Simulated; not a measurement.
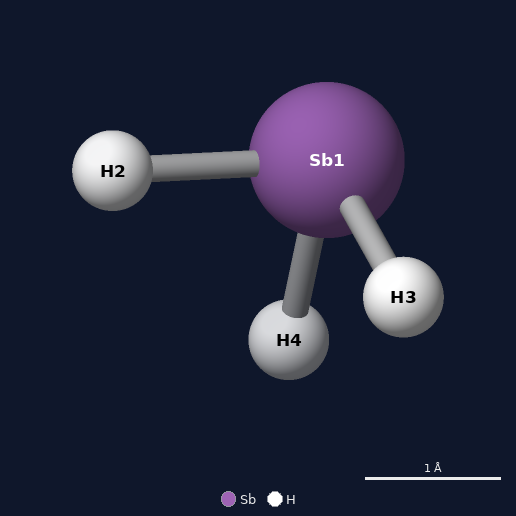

Orthographic view with a scale bar. Computed geometry: PBE0-D4/def2-TZVP optimisation. No frequency run is at hand to confirm it as a minimum.

Give an XYZ file in the frame of the picture: x to the right, y up, z towards the viewer, origin at the mean of the atomic positions.

```xyz
4
SbH3
Sb   0.33   0.61  -0.21
H   -1.27   0.53   0.40
H    0.90  -0.41   1.04
H    0.04  -0.73  -1.23
```

Timing: the PBE0-D4/def2-TZVP relaxation behind this (4 atoms in its input) took 2.4 s of wall time on 2 threads of AMD EPYC 7R13. The host was shared, so the time is rough. The program was a development build.
